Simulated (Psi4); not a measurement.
**Geometry relaxation, with input and output: SiH (part 1 of 2)**

The run: geometry relaxation of SiH, multiplicity 2, SMILES [SiH]. Method and program: HF/cc-pCVDZ, UHF (Psi4 1.11).

The geometry comes from this level: PBE0-D4/def2-TZVP.

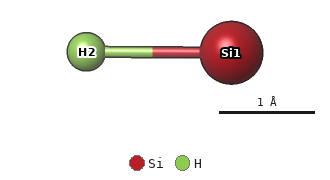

Fig. 1: The structure as given in the input (ball-and-stick view, seen on its broad side; atoms are numbered from 1 in the order of the input). Bond lengths as drawn: H–Si 1.53 Å.

### Input (input.in)
```
memory 1.6 GB

molecule system {
  0 2
  Si     0.000000     0.000000    -0.007580
  H      0.000000     0.000000     1.524140
  symmetry c1
}

set {
  basis         cc-pCVDZ
  reference     uhf
  puream        true
  scf_type      pk
  g_convergence gau_tight
  geom_maxiter  50
  maxiter       100
}

optimize('scf')
```

Run on 1 thread of Intel Xeon @ 2.70GHz, 189 GiB of memory available, shared host.

Command:
```bash
psi4 -i input.in -o input.out -n 1
```

### Log
```
Psi4 1.11 release

gradient() will perform analytic gradient computation.

   => Loading Basis Set <=

    Name: CC-PCVDZ
    Role: ORBITAL
    Keyword: BASIS

         ---------------------------------------------------------
                                   SCF
                              UHF Reference
                        1 Threads,   1525 MiB Core
         ---------------------------------------------------------

  ==> Geometry <==

    Molecular point group: c1
    Full point group: C_inf_v

    Geometry (in Angstrom), charge = 0, multiplicity = 2:

       Center              X                  Y                   Z               Mass
    ------------   -----------------  -----------------  -----------------  -----------------
         SI           0.000000000000     0.000000000000    -0.053259237182    27.976926534650
         H            0.000000000000     0.000000000000     1.478460762818     1.007825032230

  Running in c1 symmetry.

  Rotational constants: A = ************  B =      7.38622  C =      7.38622 [cm^-1]
  Rotational constants: A = ************  B = 221433.26922  C = 221433.26922 [MHz]
  Nuclear repulsion =    4.836707067466639

  Charge       = 0
  Multiplicity = 2
  Electrons    = 15
  Nalpha       = 8
  Nbeta        = 7

  ==> Algorithm <==

  SCF Algorithm Type is PK.
  DIIS enabled.
  MOM disabled.
  Fractional occupation disabled.
  Guess Type is SAD.
  Energy threshold   = 1.00e-08
  Density threshold  = 1.00e-08
  Integral threshold = 1.00e-12

  ==> Primary Basis <==

  Basis Set: CC-PCVDZ
    Blend: CC-PCVDZ
    Number of shells: 14
    Number of basis functions: 32
    Number of Cartesian functions: 34
    Spherical Harmonics?: true
    Max angular momentum: 2

  ==> Integral Setup <==

  Using in-core PK algorithm.
   Calculation information:
      Number of atoms:                   2
      Number of AO shells:              14
      Number of primitives:             58
      Number of atomic orbitals:        34
      Number of basis functions:        32

      Integral cutoff                 1.00e-12
      Number of threads:                 1

  Performing in-core PK
  Using 279312 doubles for integral storage.
  We computed 5565 shell quartets total.
  Whereas there are 5565 unique shell quartets.

  ==> DiskJK: Disk-Based J/K Matrices <==

    J tasked:                  Yes
    K tasked:                  Yes
    wK tasked:                  No
    Memory [MiB]:             1144
    Schwarz Cutoff:          1E-12

  Minimum eigenvalue in the overlap matrix is 3.8964403157E-02.
  Reciprocal condition number of the overlap matrix is 1.2910065599E-02.
    Using symmetric orthogonalization.

  ==> Pre-Iterations <==

  SCF Guess: Superposition of Atomic Densities via on-the-fly atomic UHF (no occupation information).

   -------------------------
    Irrep   Nso     Nmo
   -------------------------
     A         32      32
   -------------------------
    Total      32      32
   -------------------------

  ==> Iterations <==

                        Total Energy        Delta E     RMS |[F,P]|

   @UHF iter SAD:  -288.81953296302220   -2.88820e+02   0.00000e+00
   @UHF iter   1:  -289.42083436734634   -6.01301e-01   4.50108e-03 DIIS/ADIIS
   @UHF iter   2:  -289.42833499207944   -7.50062e-03   1.16027e-03 DIIS/ADIIS
   @UHF iter   3:  -289.42922282718979   -8.87835e-04   4.02850e-04 DIIS/ADIIS
   @UHF iter   4:  -289.42953016741700   -3.07340e-04   1.03531e-04 DIIS/ADIIS
   @UHF iter   5:  -289.42955698223767   -2.68148e-05   3.54883e-05 DIIS
   @UHF iter   6:  -289.42956061465975   -3.63242e-06   2.01157e-05 DIIS
   @UHF iter   7:  -289.42956227608954   -1.66143e-06   1.00234e-05 DIIS
   @UHF iter   8:  -289.42956273278566   -4.56696e-07   3.19996e-06 DIIS
   @UHF iter   9:  -289.42956276927151   -3.64859e-08   7.59843e-07 DIIS
   @UHF iter  10:  -289.42956277085801   -1.58650e-09   1.26922e-07 DIIS
   @UHF iter  11:  -289.42956277089331   -3.52998e-11   2.46978e-08 DIIS
   @UHF iter  12:  -289.42956277089439   -1.08002e-12   4.37910e-09 DIIS
  Energy and wave function converged.

  ==> Post-Iterations <==

   @Spin Contamination Metric:   1.623090649E-02
   @S^2 Expected:                7.500000000E-01
   @S^2 Observed:                7.662309065E-01
   @S   Expected:                5.000000000E-01
   @S   Observed:                5.000000000E-01

    Orbital Energies [Eh]
    ---------------------

    Alpha Occupied:

       1A    -68.810687     2A     -6.154911     3A     -4.265163
       4A     -4.254999     5A     -4.253315     6A     -0.655594
       7A     -0.385847     8A     -0.294842

    Alpha Virtual:

       9A      0.004318    10A      0.172850    11A      0.366723
      12A      0.444167    13A      0.446606    14A      0.478490
      15A      0.505153    16A      0.513534    17A      0.515275
      18A      0.529088    19A      0.627243    20A      0.979345
      21A      1.672599    22A      1.675245    23A      2.143670
      24A      6.910133    25A      6.916872    26A      7.053643
      27A     10.377716    28A     10.378053    29A     10.385240
      30A     10.389982    31A     10.404181    32A     11.176629

    Beta Occupied:

       1A    -68.805284     2A     -6.148789     3A     -4.252321
       4A     -4.250844     5A     -4.238681     6A     -0.600039
       7A     -0.362823

    Beta Virtual:

       8A      0.019289     9A      0.064969    10A      0.189362
      11A      0.385579    12A      0.450960    13A      0.486250
      14A      0.524278    15A      0.531838    16A      0.567994
      17A      0.577955    18A      0.579273    19A      0.639883
      20A      0.987876    21A      1.672113    22A      1.682907
      23A      2.146697    24A      6.919529    25A      6.938931
      26A      7.056411    27A     10.382017    28A     10.383156
      29A     10.386108    30A     10.395089    31A     10.407235
      32A     11.185491

    Final Occupation by Irrep:
              A
    DOCC [     7 ]
    SOCC [     1 ]
    NA   [     8 ]
    NB   [     7 ]

  @UHF Final Energy:  -289.42956277089439

   => Energetics <=

    Nuclear Repulsion Energy =              4.8367070674666390
    One-Electron Energy =                -410.7984014377694848
    Two-Electron Energy =                 116.5321315994084301
    Total Energy =                       -289.4295627708943925

  UHF NO Occupations:
  HONO-2 :    6  A 1.9999109
  HONO-1 :    7  A 1.9919447
  HONO-0 :    8  A 1.0000000
  LUNO+0 :    9  A 0.0080553
  LUNO+1 :   10  A 0.0000891
  LUNO+2 :   11  A 0.0000033
  LUNO+3 :   12  A 0.0000001

Computation Completed

Properties will be evaluated at   0.000000,   0.000000,   0.000000 [a0]

Properties computed using the SCF density matrix

 Multipole Moments:

 ------------------------------------------------------------------------------------
     Multipole            Electronic (a.u.)      Nuclear  (a.u.)        Total (a.u.)
 ------------------------------------------------------------------------------------

 L = 1.  Multiply by 2.5417464519 to convert [e a0] to [Debye]
 Dipole X            :         -0.0000000            0.0000000           -0.0000000
 Dipole Y            :         -0.0000000            0.0000000           -0.0000000
 Dipole Z            :         -1.2908214            1.3848507            0.0940294
 Magnitude           :                                                    0.0940294

 ------------------------------------------------------------------------------------

	total time  =          2 seconds =       0.03 minutes

         ------------------------------------------------------------
                                   SCF GRAD
         ------------------------------------------------------------

  ==> Geometry <==

    Molecular point group: c1
    Full point group: C_inf_v

    Geometry (in Angstrom), charge = 0, multiplicity = 2:

       Center              X                  Y                   Z               Mass
    ------------   -----------------  -----------------  -----------------  -----------------
         SI           0.000000000000     0.000000000000    -0.053259237182    27.976926534650
         H            0.000000000000     0.000000000000     1.478460762818     1.007825032230

  Nuclear repulsion =    4.836707067466639

  ==> Basis Set <==

  Basis Set: CC-PCVDZ
    Blend: CC-PCVDZ
    Number of shells: 14
    Number of basis functions: 32
    Number of Cartesian functions: 34
    Spherical Harmonics?: true
    Max angular momentum: 2

  ==> DirectJKGrad: Integral-Direct SCF Gradients <==

    Gradient:                    1
    J tasked:                  Yes
    K tasked:                  Yes
    wK tasked:                  No
    Integrals threads:           1
    Schwarz Cutoff:          1E-12

  -Total Gradient:
     Atom            X                  Y                   Z
    ------   -----------------  -----------------  -----------------
       1       -0.000000000000     0.000000000000    -0.001317197146
       2        0.000000000000    -0.000000000000     0.001317197146

	total time  =          0 seconds =       0.00 minutes

    			-----------------------------------------

    			 OPTKING 3.0: for geometry optimizations

    			        with contributions from

    			-----------------------------------------

	                            ===> Fragment 1 <==

	 Z (Atomic Numbers)          Masses                          Geom
	      14.000000            27.976927          0.00000000  0.00000000 -0.10064537
	       1.000000             1.007825          0.00000000  0.00000000  2.79388593

	 - Coordinate -           - BOHR/RAD -       - ANG/DEG -
	 R(1,2)           =         2.894531           1.531720

	        --- Internal Coordinate Step in ANG or DEG, aJ/ANG or AJ/DEG ---
	-------------------------------------------------------------------------------
	           Coordinate      Previous         Force          Change          New
	           ----------      --------        ------          ------        ------
	               R(1,2)       1.53172       -0.01085       -0.00448       1.52724
	-------------------------------------------------------------------------------

	                                 ==> Convergence Check <==

	Measures of convergence in internal coordinates in au.

	Criteria marked as inactive (o), active & met (*), and active & unmet ( ).

	----------------------------------------------------------------------------------------------~
	   Step    Total Energy     Delta E     Max Force     RMS Force      Max Disp      RMS Disp   ~
	----------------------------------------------------------------------------------------------~
	  Convergence Criteria              o    1.50e-05 *    1.00e-05 *    6.00e-05 *    4.00e-05 *~
	----------------------------------------------------------------------------------------------~
	     1    -289.42956277   -2.89e+02 o    1.32e-03      1.32e-03      8.47e-03      8.47e-03    ~
	----------------------------------------------------------------------------------------------

Next Geometry in Ang
	Fragment 1 (Ang)

	   Si   0.0000000000   0.0000000000  -0.0510168998
	    H   0.0000000000   0.0000000000   1.4762184254

    Structure for next step:
    Molecular point group: c1
    Full point group: C_inf_v

    Geometry (in Angstrom), charge = 0, multiplicity = 2:

    SI           0.000000000000     0.000000000000    -0.053103301138
    H            0.000000000000     0.000000000000     1.474132024075

gradient() will perform analytic gradient computation.

  ==> Geometry <==

    Molecular point group: c1
    Full point group: C_inf_v

    Geometry (in Angstrom), charge = 0, multiplicity = 2:

       Center              X                  Y                   Z               Mass
    ------------   -----------------  -----------------  -----------------  -----------------
         SI           0.000000000000     0.000000000000    -0.053103301138    27.976926534650
         H            0.000000000000     0.000000000000     1.474132024075     1.007825032230

  Running in c1 symmetry.

  Rotational constants: A = ************  B =      7.42966  C =      7.42966 [cm^-1]
  Rotational constants: A = ************  B = 222735.64119  C = 222735.64119 [MHz]
  Nuclear repulsion =    4.850909893894119

  Charge       = 0
  Multiplicity = 2
  Electrons    = 15
  Nalpha       = 8
  Nbeta        = 7

  ==> Algorithm <==

  SCF Algorithm Type is PK.
  DIIS enabled.
  MOM disabled.
  Fractional occupation disabled.
  Guess Type is READ.
  Energy threshold   = 1.00e-08
  Density threshold  = 1.00e-08
  Integral threshold = 1.00e-12

   => Loading Basis Set <=

    Name: CC-PCVDZ
    Role: ORBITAL
    Keyword: BASIS

  Reading orbitals from file scr/input.system.48218.180.npy, no projection.

  ==> DiskJK: Disk-Based J/K Matrices <==

    J tasked:                  Yes
    K tasked:                  Yes
    wK tasked:                  No
    Memory [MiB]:             1144
    Schwarz Cutoff:          1E-12

  Minimum eigenvalue in the overlap matrix is 3.8699414534E-02.
  Reciprocal condition number of the overlap matrix is 1.2809737727E-02.
    Using symmetric orthogonalization.

  ==> Pre-Iterations <==

  SCF Guess: Orbitals guess was supplied from a previous computation.

   -------------------------------------------------------
    Irrep   Nso     Nmo     Nalpha   Nbeta   Ndocc  Nsocc
   -------------------------------------------------------
     A         32      32       8       7       7       1
   -------------------------------------------------------
    Total      32      32       8       7       7       1
   -------------------------------------------------------

  ==> Iterations <==

                        Total Energy        Delta E     RMS |[F,P]|
```

The Psi4 run behind this (2 atoms in its input) took 7.2 s of wall time on one thread of Intel Xeon at 2.7 GHz. The machine was shared with other jobs, which can slow a run.
